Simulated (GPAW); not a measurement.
# CN in line between two Al chains: relaxation, then transmission at several levels, part 4 of 4

Aim: the conductance of CN in line between two Al chains after relaxation, and whether geometry, basis or functional moves it most.

GPAW 26.7.0; GPAW LCAO, PAW setups; relaxation of the junction within the symmetry of its start, lead ends held (the session's first sound run).

So far, transmission at the Fermi level (one spin): step 3 (GPAW, dzp, PBE, GPAW) 1.95; step 4 (basis szp(dzp), PBE, GPAW) 1.96; step 5 (basis sz(dzp), PBE, GPAW) 1.97; step 6 (LDA) 1.96; step 7 (without the relaxation: geometry = "as built", PBE, GPAW) 1.98. Also open channels of the lead at the Fermi level (one spin): 2 in steps 3, 4, 5, 6 and 7.

## 10. Mixing 0.25 (continued)

Level of this step: GPAW LCAO, PAW setups; Landauer transmission from Green's functions with principal layers (ASE), zero bias (GPAW).

One spin. The transmission, zone mean by energy, zero at the Fermi level:

| energy (eV) | transmission, zone mean |
| --- | --- |
| -2.000 | 0.0105 |
| -1.800 | 0.00796 |
| -1.600 | 0.00510 |
| -1.400 | 0.00182 |
| -1.200 | 1.5e-11 |
| -1.000 | 1.9e-12 |
| -0.800 | 1.4e-12 |
| -0.600 | 1.3e-12 |
| -0.400 | 0.239 |
| -0.200 | 1.97 |
| 0.000 | 1.95 |
| 0.200 | 1.91 |
| 0.400 | 1.87 |
| 0.600 | 1.84 |
| 0.800 | 1.83 |
| 0.950 | 2.10 |
| 1.000 | 2.06 |
| 1.200 | 1.95 |
| 1.400 | 1.86 |
| 1.600 | 1.78 |
| 1.800 | 1.71 |
| 2.000 | 1.64 |

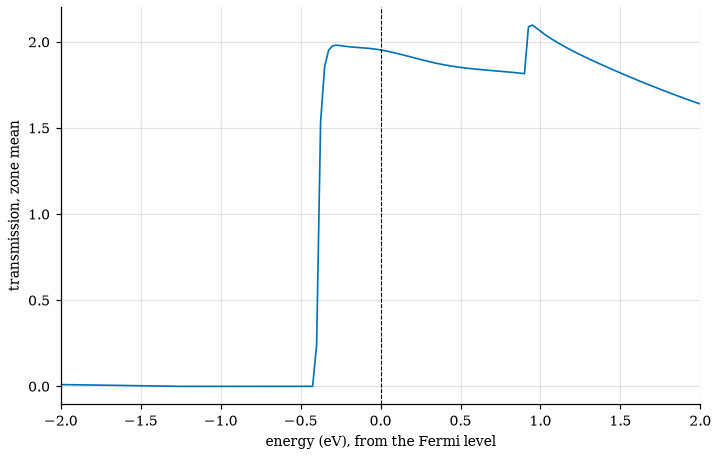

Transmission, zone mean against energy.

Crossings of the lead's bands, unfolded to its shortest repeat. Open channels, zone mean against energy, zero at the Fermi level:

| energy (eV) | open channels, zone mean |
| --- | --- |
| -2.000 | 1 |
| -1.500 | 1 |
| -1.000 | 0 |
| -0.500 | 0 |
| 0.000 | 2 |
| 0.500 | 2 |
| 1.000 | 3 |
| 1.500 | 3 |
| 2.000 | 3 |

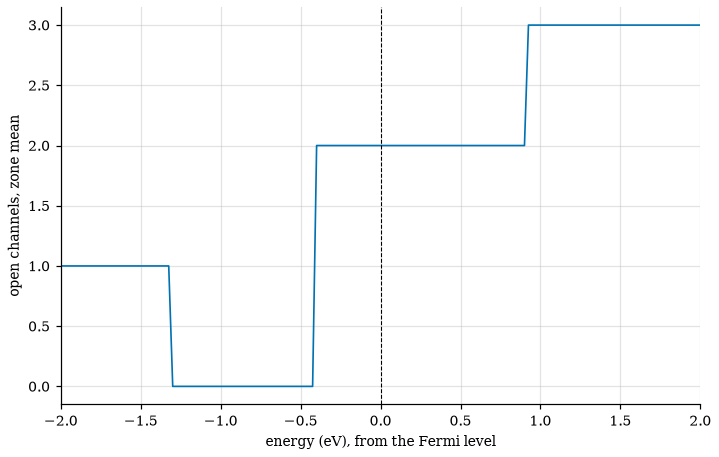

Open channels, zone mean against energy.

Not self-consistent under bias; the bias window is split evenly. Current through one cell, from the zero-bias transmission against bias:

| bias (V) | current through one cell, from the zero-bias transmission (μA) |
| --- | --- |
| 0.100 | 15.1 |
| 0.200 | 30.2 |
| 0.500 | 75.4 |
| 1.000 | 132 |
| 1.500 | 167 |
| 2.000 | 204 |

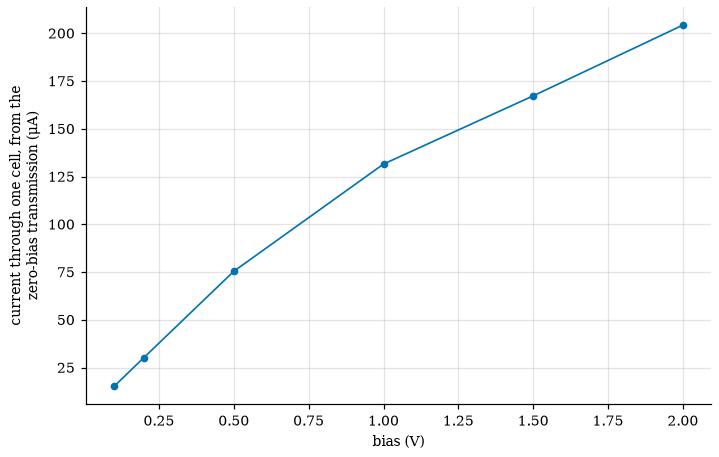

Current through one cell, from the zero-bias transmission, plotted against bias.

Table of transmission of the three most open eigenchannels by energy, zero at the Fermi level:

| energy (eV) | channel 1 | channel 2 | channel 3 |
| --- | --- | --- | --- |
| -2.000 | 0.0105 | 1.5e-12 | 0 |
| -1.800 | 0.00796 | 1.4e-12 | 0 |
| -1.600 | 0.00510 | 1.4e-12 | 0 |
| -1.400 | 0.00182 | 1.4e-12 | 0 |
| -1.200 | 1.4e-11 | 1.3e-12 | 0 |
| -1.000 | 1.3e-12 | 0 | 0 |
| -0.800 | 1.2e-12 | 0 | 0 |
| -0.600 | 1.2e-12 | 0 | 0 |
| -0.400 | 0.120 | 0.120 | 1.1e-12 |
| -0.200 | 0.986 | 0.986 | 1.1e-12 |
| 0.000 | 0.977 | 0.977 | 1.1e-12 |
| 0.200 | 0.955 | 0.955 | 1.0e-12 |
| 0.400 | 0.934 | 0.934 | 0 |
| 0.600 | 0.921 | 0.921 | 7.3e-12 |
| 0.800 | 0.913 | 0.913 | 4.6e-10 |
| 1.000 | 0.901 | 0.901 | 0.260 |
| 1.200 | 0.882 | 0.882 | 0.185 |
| 1.400 | 0.856 | 0.856 | 0.149 |
| 1.600 | 0.827 | 0.827 | 0.127 |
| 1.800 | 0.798 | 0.798 | 0.111 |
| 2.000 | 0.770 | 0.770 | 0.0998 |

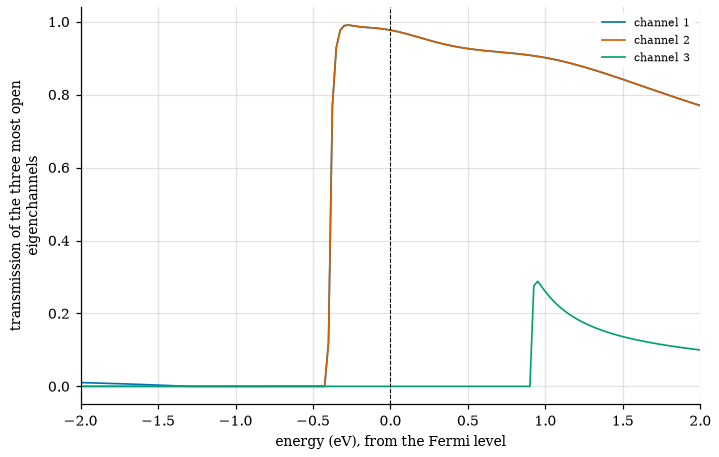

Transmission of the three most open eigenchannels against energy.

The conductance equals that of the dzp run to 0.2 %.

## 11. Outcome

* conductance: 1.95 G₀
* transmission at the Fermi level, mean of the spins: 1.95
* thermopower: about 0 (under 1.5 μV/K)
* open channels of the lead there: 2

In words: In the dzp basis the junction conducts 1.95 G₀ at 300 K, with T = 1.95 a spin at the Fermi level; the sz basis reaches that conductance within 10 %. Relaxation moved atoms by up to 0.080 Å and took the conductance from 1.97 to 1.95 G₀, as a ratio about as much as the step from dzp to the minimal basis. The junction passes nearly all that the lead offers at the Fermi level. At the Fermi level two eigenchannels carry the current (0.98 and 0.98). Measured against the first run (dzp), the nearest curve is that of dzp-LDA (r.m.s. 0.038) and the farthest that of szp (0.15). Over the compared runs wall time goes from 64 s (sz) to 136 s (dzp), on a shared host. The leads kept an estimated spacing and the cell its length, so the junction may be under some tension or compression. The geometry comes from the orbital basis, which tends to overbind, and kept the symmetry of the start, so a structure of lower symmetry may lie lower. The run had no spin polarisation, so a magnetic state, which chains and small molecules with open shells often have, wasn't tested. An evenly spaced straight chain is an idealisation: free chains tend to dimerise, zigzag or, where a band edge lies near the Fermi level, turn magnetic. The currents use the zero-bias T(E) throughout, which holds only while the bias is small against the distance to the nearest feature.

Measured cost of this study's runs, whether or not they are used above (GPAW, Al14CN, 16 atoms, k-mesh 1×1×2), all on 1 thread of Arm Neoverse V1, shared host:

| run | level | basis | transverse mesh | runs | wall time |
| --- | --- | --- | --- | --- | --- |
| relaxation | PBE, LCAO | dzp | – | 1 | 9.9 min |
| transmission | PBE, LCAO | dzp | 1×1 | 3 | 2.2 to 2.9 min each |
| transmission | PBE, LCAO | szp(dzp) | 1×1 | 1 | 1.7 min |
| transmission | PBE, LCAO | sz(dzp) | 1×1 | 1 | 64 s |
| transmission | LDA, LCAO | dzp | 1×1 | 1 | 1.8 min |

[Hosts, paths, dates, database ids (printed as entryN), source tags and the programs' standing remarks are cut or masked in the printed files.]
